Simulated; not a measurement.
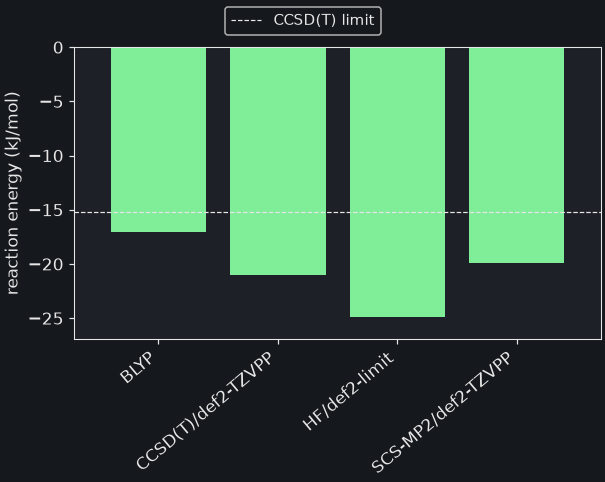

Electronic reaction energy of SiNH₃BrF (N[SiH](F)Br) + CH₄O (CO) → CH₆FNOSi (CO[SiH](N)F) + HBr (Br) (SMILES in brackets) at several levels (functionals in def2-TZVPP unless a basis is named), isolated molecules at PBE0-D4 triple-zeta geometries, minima by their frequencies, no zero-point or thermal terms. The line is frozen-core CCSD(T) at the basis limit (MP2 extrapolated from triple and quadruple zeta, plus CCSD(T) less MP2 in a smaller set). The distance of CCSD(T)/def2-TZVPP and SCS-MP2/def2-TZVPP to the limit includes basis error. The limit lies 5.8 kJ/mol from CCSD(T)/def2-TZVPP, so the line itself is uncertain by a part of that.

**What do zero-point energy and temperature add?**

Zero-point change −10.0 kJ/mol; at 298.15 K and 1 bar the CCSD(T) limit plus thermal terms gives an enthalpy of reaction of −23.2 and a free energy of −19.4 kJ/mol (harmonic PBE0-D4 modes, ideal gas).

**Give the values.**

```tsv
level	kJ/mol	less CCSD(T) limit
BLYP	−17.1	−1.9
CCSD(T)/def2-TZVPP	−21.0	−5.8
HF/def2-limit	−24.9	−9.7
SCS-MP2/def2-TZVPP	−19.9	−4.7
CCSD(T) limit	−15.2	0.0
```

Note: no scalar relativity up to krypton; outer-core shells are correlated without core-valence functions, which makes the correlated values less sure; one conformer of each flexible molecule.
